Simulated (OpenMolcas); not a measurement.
**triplet ClLi, step by step**

We compute the energy (UHF/STO-3G), then a single-point energy (CASSCF(2,2)/STO-3G), then a single-point energy (CASPT2(2,2)/STO-3G), then a single-point energy (NEVPT2(2,2)/STO-3G), then a single-point energy (MRCI(2,2)/STO-3G) of triplet ClLi. 

Program for the calculation: OpenMolcas 26.06.

## Step 1: The molecule

ClLi has 2 atoms, charge 0, and is taken as a triplet. As SMILES of the parent species, `[Li][Cl]`. The coordinates come from a PBE0-D4/def2-TZVP relaxation. That shape belongs to the parent species and isn't relaxed for this state.

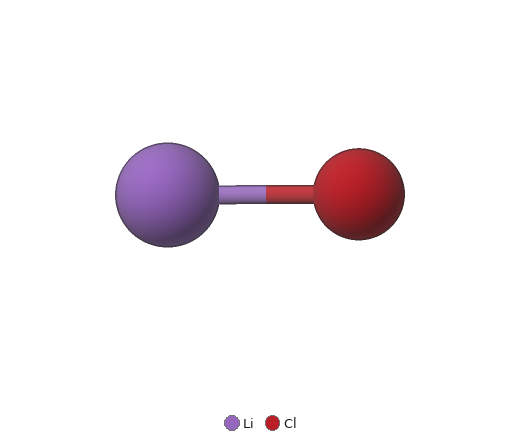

The structure, seen from a chosen angle (lithium purple, chlorine red).

## Step 2: A single-point energy at UHF/STO-3G (run 1)

step1.input reads:

```
>>> EXPORT MOLCAS_PRINT=2

&GATEWAY
  BasLib = $CurrDir
  Coord
  2
  angstrom
  Li       0.857060      -0.306110       0.430800
  Cl      -0.857060       0.306110      -0.430800
  Basis = STO-3G
  Group = NoSym

&SEWARD

&SCF
  UHF
  Spin = 3
  Scramble = 0.25
  PrOrbitals = 1 1
```

The basis set STO-3G is read from a file made from the Basis Set Exchange's data (not shown).

Started as:

```sh
$ export MOLCAS_MEM=1860
$ pymolcas step1.input > step1.log
```

Standard output:

```text
--- Start Module: gateway ---

                                              &GATEWAY

                       available to each process: 1.9 GB of memory, 1 thread

 Basis Set     1 Label: LI.STO-3G
 Basis set is read from library:.
 basistype.tbl is not found

 Basis Set     2 Label: CL.STO-3G
 Basis set is read from library:.
 basistype.tbl is not found

++    Symmetry information:
      ---------------------

                    Character Table for C1

                             E
                    a        1  x, y, xy, Rz, z, xz, Ry, yz, Rx, I
--

++    Basis set information:
      ----------------------

      Basis set label: LI.STO-3G.........

[... 84 lines left out ...]
      Nuclear repulsion energy =   13.40157326
[... 43 lines left out ...]
                               UHF SCF        iterations: Energy and convergence statistics
[... 27 lines left out ...]
 *                                             SCF/KS-DFT Program, Final results                                             *
[... 74 lines left out ...]
      Title: Natural orbitals
[... 11 lines left out ...]
--

++    Molecular properties:
      ---------------------

      Charge (e):
                      =   -0.0000
      Dipole Moment (debye):
      Origin of the operator (angstrom)=   -0.5706    0.2038   -0.2868
                   X= -3.6244E+00               Y=  1.2950E+00               Z= -1.8215E+00           Total=  4.2580E+00
      Quadrupole Moment (debye*angstrom):
      Origin of the operator (angstrom)=   -0.5706    0.2038   -0.2868
                  XX= -2.6378E+01              XY=  3.8471E+00              XZ= -4.5634E+00              YY= -1.7229E+01
                  YZ=  1.4563E+00              ZZ= -1.9931E+01
      In traceless form (debye*angstrom)
                  XX= -7.7980E+00              XY=  5.7706E+00              XZ= -6.8451E+00              YY=  5.9254E+00
                  YZ=  2.1844E+00              ZZ=  1.8726E+00
--

--- Stop Module: scf /rc=_RC_ALL_IS_WELL_ ---

.##################.
.# Happy landing! #.
.##################.

    Timing: Wall=1.54 User=1.11 System=0.43
```

Run time: 1.8 s. Hardware: 1 thread of Arm Neoverse V1, shared host; peak memory 0.37 GiB.

## Step 3: A single-point energy at CASSCF(2,2)/STO-3G (run 2)

step2.input reads:

```
>>> EXPORT MOLCAS_PRINT=2

&GATEWAY
 BasLib
 $CurrDir
 Coord
 2
 angstrom
 Li       0.857060      -0.306110       0.430800
 Cl      -0.857060       0.306110      -0.430800
 Basis
 STO-3G
 Group
 NoSym

&SEWARD

&RASSCF
 FileOrb
 $CurrDir/step1.UnaOrb
 Spin
 3
 Nactel
 2 0 0
 Inactive
 9
 Ras2
 2
 OrbListing
 Nothing
 OrbAppear
 Compact
```

The basis set STO-3G is read from a file made from the Basis Set Exchange's data (not shown).

Started as:

```sh
$ export MOLCAS_MEM=1860
$ pymolcas step2.input > step2.log
```

Standard output:

```text
--- Start Module: gateway ---

                                              &GATEWAY

                       available to each process: 1.9 GB of memory, 1 thread

 Basis Set     1 Label: LI.STO-3G
 Basis set is read from library:.
 basistype.tbl is not found

 Basis Set     2 Label: CL.STO-3G
 Basis set is read from library:.
 basistype.tbl is not found

++    Symmetry information:
      ---------------------

                    Character Table for C1

                             E
                    a        1  x, y, xy, Rz, z, xz, Ry, yz, Rx, I
--

++    Basis set information:
      ----------------------

      Basis set label: LI.STO-3G.........

[... 84 lines left out ...]
      Nuclear repulsion energy =   13.40157326
[... 77 lines left out ...]
      Convergence after  5 iterations
[... 11 lines left out ...]
      energy=    -461.854975
[... 7 lines left out ...]
      *                                                    Final results                                                     *
[... 16 lines left out ...]
      Final state energy(ies):
[... 32 lines left out ...]
      Dipole Moment (debye):
[... 11 lines left out ...]
      Mulliken spin population analysis for root number:  1
      ---------------------------------------------------

++    Molecular charges:
      ------------------

      Mulliken spin population per centre
      ---------------------------

                LI1     CL2
      Total    1.0120  0.9880

      Total electronic spin=    2.000000
--

      Average orbitals are written to the RASORB file
      Natural orbitals for root   1 are written to the RASORB.1 file
      Spin density orbitals for root   1 are written to the SPDORB.1 file

--- Stop Module: rasscf /rc=_RC_ALL_IS_WELL_ ---

.##################.
.# Happy landing! #.
.##################.

    Timing: Wall=1.41 User=1.16 System=0.24
```

Run time: 1.7 s. Hardware: 1 thread of Arm Neoverse V1, shared host; peak memory 0.37 GiB.

## Step 4: A single-point energy at CASPT2(2,2)/STO-3G (run 3)

step3.inp reads:

```
&GATEWAY
  BASLIB=$CurrDir
  COORD
  2
  angstrom
  Li       0.857060      -0.306110       0.430800
  Cl      -0.857060       0.306110      -0.430800
  BASIS=STO-3G
  GROUP=NoSym

&SEWARD

&RASSCF
  FILEORB=$CurrDir/step2.RasOrb
  SPIN=3
  NACTEL=2 0 0
  INACTIVE=9
  RAS2=2
  ORBLISTING=Nothing
  ORBAPPEAR=Compact

&CASPT2
  IMAGINARY=0.1
  FROZEN=5
```

The basis set STO-3G is read from a file made from the Basis Set Exchange's data (not shown).

Started as:

```sh
$ export MOLCAS_MEM=1860
$ pymolcas step3.inp > step3.log
```

Standard output:

```text
--- Start Module: gateway ---

                                              &GATEWAY

                       available to each process: 1.9 GB of memory, 1 thread

 Basis Set     1 Label: LI.STO-3G
 Basis set is read from library:.
 basistype.tbl is not found

 Basis Set     2 Label: CL.STO-3G
 Basis set is read from library:.
 basistype.tbl is not found

++    Symmetry information:
      ---------------------

                    Character Table for C1

                             E
                    a        1  x, y, xy, Rz, z, xz, Ry, yz, Rx, I
--

++    Basis set information:
      ----------------------

      Basis set label: LI.STO-3G.........

[... 169 lines left out ...]
      Note: transformation to natural orbitals
[... 7 lines left out ...]
      Natural orbitals and occupation numbers for root  1
[... 20 lines left out ...]
      Final state energy(ies):
[... 60 lines left out ...]
      Natural orbitals for root   1 are written to the RASORB.1 file
[... 71 lines left out ...]
 Compute H0 matrices for state    1
[... 29 lines left out ...]
      Reference weight:           0.99817
[... 1 line left out ...]
      Contributions to the CASPT2 correlation energy
      Active & Virtual Only:         -0.0000410187
      One Inactive Excited:          -0.0011743691
      Two Inactive Excited:          -0.0017533824

++ Denominators, etc.
--------------------------------------------------------------------------------------------------------------
 Report on small energy denominators, large coefficients, and large energy contributions.
CASE  SYMM ACTIVE-MIX  NON-ACTIVE INDICES          DENOMINATOR     RHS VALUE       COEFFICIENT     CONTRIBUTION
--

   (Skipping property calculation,
    use PROP keyword to activate)
--

  Total CASPT2 energies:
::    CASPT2 Root  1     Total energy:   -461.85795667

  A NEW JOBIPH FILE NAMED 'JOBMIX' IS PREPARED.
********************************************************************************
--- Stop Module: caspt2 /rc=_RC_ALL_IS_WELL_ ---

.##################.
.# Happy landing! #.
.##################.

    Timing: Wall=1.46 User=1.13 System=0.32
```

It took 1.7 s on 1 thread of Arm Neoverse V1, shared host; peak memory 0.37 GiB.

## Step 5: A single-point energy at NEVPT2(2,2)/STO-3G (run 4)

step4.inp reads:

```
* ClLi NEVPT2

&GATEWAY
  BasLib = $CurrDir
  Coord
  2
  angstrom
  Li       0.857060      -0.306110       0.430800
  Cl      -0.857060       0.306110      -0.430800
  Basis = STO-3G
  Group = NoSym

&SEWARD

&RASSCF
  FileOrb = $CurrDir/step2.RasOrb
  Spin = 3
  Nactel = 2 0 0
  Inactive = 9
  Ras2 = 2
  OrbListing = Nothing
  OrbAppear = Compact

&CASPT2
  SC-NEVPT2
  Frozen = 5
```

The basis set STO-3G is read from a file made from the Basis Set Exchange's data (not shown).

Started as:

```sh
$ export MOLCAS_MEM=1860
$ pymolcas step4.inp > step4.log
```

Standard output:

```text
--- Start Module: gateway ---

                                              &GATEWAY

                       available to each process: 1.9 GB of memory, 1 thread

 Basis Set     1 Label: LI.STO-3G
 Basis set is read from library:.
 basistype.tbl is not found

 Basis Set     2 Label: CL.STO-3G
 Basis set is read from library:.
 basistype.tbl is not found

++    Symmetry information:
      ---------------------

                    Character Table for C1

                             E
                    a        1  x, y, xy, Rz, z, xz, Ry, yz, Rx, I
--

++    Basis set information:
      ----------------------

      Basis set label: LI.STO-3G.........

[... 152 lines left out ...]
                                         RASSCF iterations: Energy and convergence statistics
[... 19 lines left out ...]
      printout of CI-coefficients larger than  0.05 for root  1
[... 4 lines left out ...]
      Natural orbitals and occupation numbers for root  1
[... 10 lines left out ...]
      RASSCF energy for state  1                   -461.85497538
[... 13 lines left out ...]
      Von Neumann Entropy (Root   1) =  1.00000
[... 57 lines left out ...]
      Spin density orbitals for root   1 are written to the SPDORB.1 file
[... 74 lines left out ...]
 Compute H0 matrices for state    1
[... 4 lines left out ...]
********************************************************************************
  NEVPT2 EQUATION SOLUTION
--------------------------------------------------------------------------------
 ###############################################################################
 ###    Location: AixRd                                                      ###
 ###    File: LUCIEX                                                         ###
 ###    Premature abort while reading buffer from disk                       ###
 ###    End of file reached                                                  ###
 ###############################################################################

--- Stop Module: caspt2 /rc=-6 ---

.########################.
.# Non-zero return code #.
.########################.

    Timing: Wall=1.47 User=1.11 System=0.34
```

Wall time 1.7 s (1 thread of Arm Neoverse V1, shared host); peak memory 0.37 GiB.

The job broke off with an error.

## Step 6: The energy at MRCI(2,2)/STO-3G (run 5)

step5.input reads:

```
>>> EXPORT MOLCAS_PRINT=2

&GATEWAY
  BASLIB=$CurrDir
  COORD
  2
  angstrom
  Li       0.857060      -0.306110       0.430800
  Cl      -0.857060       0.306110      -0.430800
  BASIS=STO-3G
  GROUP=NoSym

&SEWARD

&RASSCF
  FILEORB=$CurrDir/step2.RasOrb
  SPIN=3
  NACTEL=2 0 0
  INACTIVE=9
  RAS2=2
  ORBLISTING=Nothing
  ORBAPPEAR=Compact

&MOTRA
  LUMORB
  FROZEN=5

&GUGA
  ELECTRONS=10
  SPIN=3
  INACTIVE=4
  ACTIVE=2
  CIALL=1

&MRCI
  SDCI
```

The basis set STO-3G is read from a file made from the Basis Set Exchange's data (not shown).

Started as:

```sh
$ export MOLCAS_MEM=1860
$ pymolcas step5.input > step5.log
```

Standard output:

```text
--- Start Module: gateway ---

                                              &GATEWAY

                       available to each process: 1.9 GB of memory, 1 thread

 Basis Set     1 Label: LI.STO-3G
 Basis set is read from library:.
 basistype.tbl is not found

 Basis Set     2 Label: CL.STO-3G
 Basis set is read from library:.
 basistype.tbl is not found

++    Symmetry information:
      ---------------------

                    Character Table for C1

                             E
                    a        1  x, y, xy, Rz, z, xz, Ry, yz, Rx, I
--

++    Basis set information:
      ----------------------

      Basis set label: LI.STO-3G.........

[... 172 lines left out ...]
      printout of CI-coefficients larger than  0.05 for root  1
[... 11 lines left out ...]
++    Final optimization conditions:
[... 46 lines left out ...]
      Dipole Moment (debye):
[... 157 lines left out ...]
      Nuclear repulsion energy =   13.40157326
[... 99 lines left out ...]
               FINAL RESULTS FOR STATE NR   1
[... 6 lines left out ...]
               CORRECTED ENERGY:  -461.85924199
[... 75 lines left out ...]
  CI State   1     Total energy:   -461.85921362     QDav:     -0.00002837     QACPF:     -0.00002266
[... 144 lines left out ...]
    PROPERTY :ONEHAM     COMPONENT:   1
     GAUGE ORIGIN:      0.00000000      0.00000000      0.00000000
             ROOT:       1
       ELECTRONIC:   -663.82119134
          NUCLEAR:     13.40157326
            TOTAL:   -650.41961808

    PROPERTY :ONEHAM 0   COMPONENT:   1
     GAUGE ORIGIN:      0.00000000      0.00000000      0.00000000
             ROOT:       1
       ELECTRONIC:   -663.82119134
          NUCLEAR:     13.40157326
            TOTAL:   -650.41961808

    PROPERTY :FCKINT     COMPONENT:   1
     GAUGE ORIGIN:      0.00000000      0.00000000      0.00000000
             ROOT:       1
       ELECTRONIC:   -334.17939226
          NUCLEAR:      0.00000000
            TOTAL:   -334.17939226

--- Stop Module: mrci /rc=_RC_ALL_IS_WELL_ ---

.##################.
.# Happy landing! #.
.##################.

    Timing: Wall=1.54 User=1.16 System=0.37
```

Wall time 1.8 s (1 thread of Arm Neoverse V1, shared host); peak memory 0.37 GiB.

## Step 7: What came out

| quantity | value |
| --- | --- |
| run 1, UHF/STO-3G: total energy | -461.85514 Eh |
| run 1, UHF/STO-3G: dipole moment | 4.26 D |
| run 1, UHF/STO-3G: HOMO energy (highest over α and β) | -3.98 eV |
| run 1, UHF/STO-3G: LUMO energy (lowest over α and β) | -1.39 eV |
| run 1, UHF/STO-3G: ⟨S²⟩ | 2.000 |
| run 2, CASSCF(2,2)/STO-3G: total energy | -461.85498 Eh |
| run 2, CASSCF(2,2)/STO-3G: dipole moment (CASSCF density) | 4.26 D |
| run 3, CASPT2(2,2)/STO-3G: total energy | -461.85796 Eh |
| run 3, CASPT2(2,2)/STO-3G: dipole moment (CASSCF density) | 4.26 D |
| run 5, MRCI(2,2)/STO-3G: total energy | -461.85921 Eh |
| run 5, MRCI(2,2)/STO-3G: dipole moment (CASSCF density) | 4.26 D |
| run 4, NEVPT2(2,2)/STO-3G | no result (crashed) |

**Reading.** 1 of the 5 runs gave no usable result.
